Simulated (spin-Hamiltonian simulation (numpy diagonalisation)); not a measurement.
# Energy levels of Mn⁴⁺ in a magnetic field

Levels of a spin Hamiltonian for Mn⁴⁺ with the field along z. Spin S = 3/2; g = 2.0008, 1.9988 and 2.0002 along x, y and z; D = −11400 MHz; E = −1140 MHz.

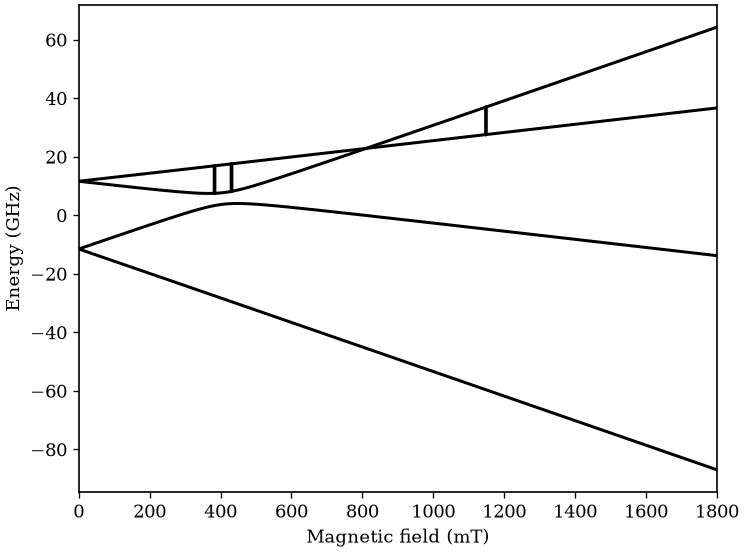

The diagram has 4 levels: 2S + 1 = 4 for the electron spin; the nucleus is left out. At zero field they fall into two groups, 23100 MHz apart. The splitting is the zero-field splitting of the electron spin. Short strokes mark the allowed transitions at 9.4 GHz: 383.0 mT, 430.9 mT and 1148.4 mT. Levels 2 and 3, counted from below, come closest at 407 mT, where 3950 MHz still part them. Levels 3 and 4, counted from below, cross at 810 mT.

Values given without a source come from calculations.
